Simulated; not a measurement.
TaPt2N3

```xyz
12
Lattice="5.1385 0.0000 0.0000 0.0000 6.6171 0.0000 0.0000 0.0000 4.3065" Properties=species:S:1:pos:R:3 pbc="T T T"
Ta    0.0000    3.3085    0.0000
Ta    2.5692    0.0000    0.0000
Pt    1.2846    1.6543    2.1533
Pt    3.8539    4.9628    2.1533
Pt    1.2846    4.9628    2.1533
Pt    3.8539    1.6543    2.1533
N     0.0000    5.2821    0.0000
N     2.5692    1.9736    0.0000
N     0.0000    1.3349    0.0000
N     2.5692    4.6435    0.0000
N     0.0000    0.0000    2.1533
N     2.5692    3.3085    2.1533
```

Space group Cmmm; a cell that goes back to a database of computed crystals (as listed there, or changed since), not necessarily the ambient phase; started from the CeAl2Cu3-65 prototype, which need not be the ambient phase.

Computed with DFT, r2SCAN+rVV10, plane waves, PAW.

The density is the valence pseudo-density of a PAW calculation; it isn't the true density close to the nuclei.

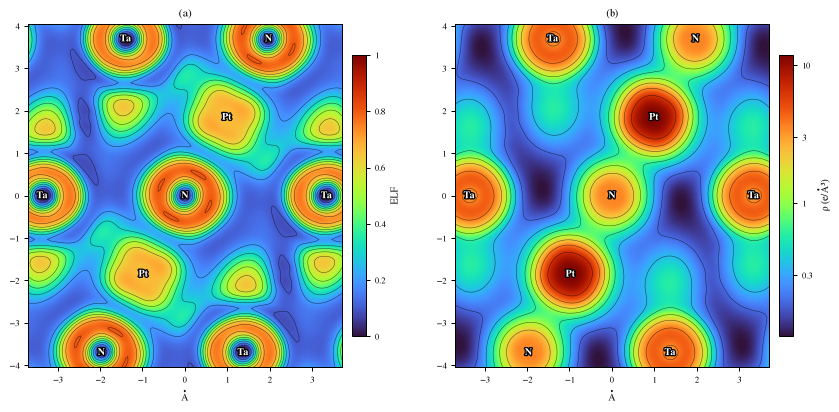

Figure 1. (a) electron localisation function; (b) valence electron density on the (111) plane of the conventional cell.

> Read the bonding off the picture.

Atoms in the plane: Ta, Pt and N.
Atoms just off the plane (N, 0.9 Å away) can leave unmarked features too.
Pt–N (2.09 Å): ρ at the midpoint is about 0.82 e/Å³; the ELF peaks at about 0.80 in the valence shell of N, 0.6 Å from its nucleus, and is about 0.25 at the midpoint.
Between the atoms the lowest density in this plane is 0.11 e/Å³.
The features right at Ta and Pt lie inside the PAW spheres, where the map follows smoothed inner orbitals and isn't to be read closely.

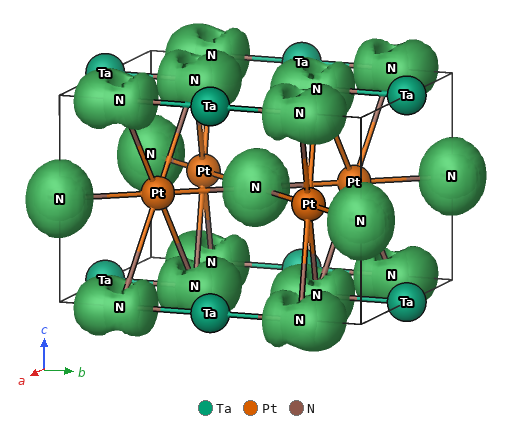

Figure 2. Isosurface of the electron localisation function at 0.75 (green), seen slightly off an axis. Core shells and regions of very low density are left out. Sticks mark near contacts.

> What do the ELF domains correspond to?

The surface consists of six regions wrapped around N (the valence shell of each), counted in one cell of 12 atoms. Regions shared between cells count once. Along the contacts the grid gives the following. Ta–N (1.97 Å): the ELF peaks at about 0.90 in the valence shell of N, 0.6 Å from its nucleus, and drops to about 0.30 between the two atoms; no shared electron pair shows on this line.

The r2SCAN+rVV10 relaxation behind this (6 atoms in its input) took 1.7 min (wall time) on 2 threads of Arm Neoverse V1, with a peak memory of 0.7 GiB. The command was `dft run input.yaml --threads 2 --pin off --max-ram 2211MiB --backend cpu --events-out ev --progress --plain --runs-dir out`. The host was shared with other jobs. The program was a development build.
